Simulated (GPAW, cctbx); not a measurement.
# Convergence of structure factors with the cutoff: BN

BN, cubic, space group F4̄3m (No. 216), with a = 3.624 Å. Three structure factors of the conventional cell, by PBE in GPAW, with cutoffs from 300 eV to 750 eV on a 9 × 9 × 9 mesh. The geometry is the one relaxed with PBE.

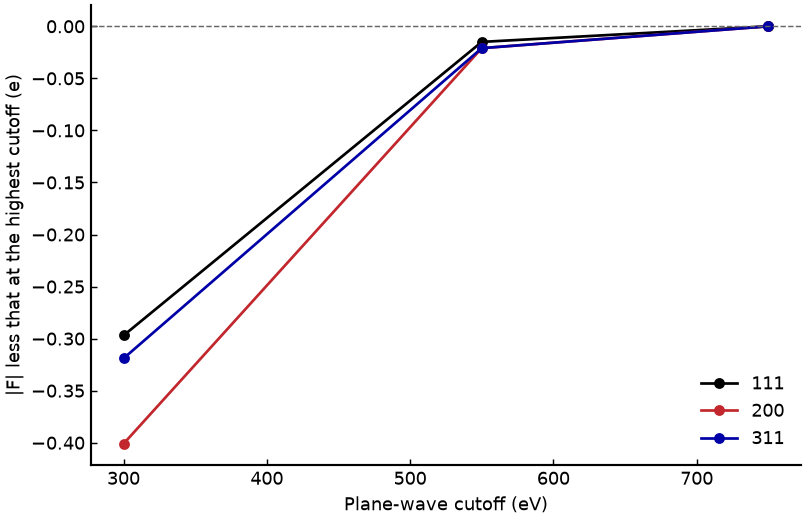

At 300 eV the worst of the three is off by 0.401 e from the last run. From 550 eV on, all three stay within 0.05 e of it. Bonding changes these structure factors by 1.43, 0.39 and 0.34 e.

Values given without a source come from calculations.

Run times and hardware (BN), on shared hosts:

| program | run | level | atoms | k-mesh | cutoff | hardware | runs | wall time |
| --- | --- | --- | --- | --- | --- | --- | --- | --- |
| GPAW | SCF and density | PBE | 2 | 9×9×9 | 550 eV | 4 MPI ranks of Arm Neoverse V2 | 1 | 3.2 s |
| cctbx | structure factors | – | – | – | – | 1 thread of Arm Neoverse V2 | 3 | 0.23 to 0.28 s each |
| GPAW | SCF and density | PBE | 2 | 9×9×9 | 300 eV | 4 MPI ranks of Arm Neoverse V2 | 1 | 3.1 s |
| GPAW | SCF and density | PBE | 2 | 9×9×9 | 750 eV | 4 MPI ranks of Arm Neoverse V2 | 1 | 4.4 s |

Each time is that of one step. Some steps read the files of earlier runs, which need not all be listed here.
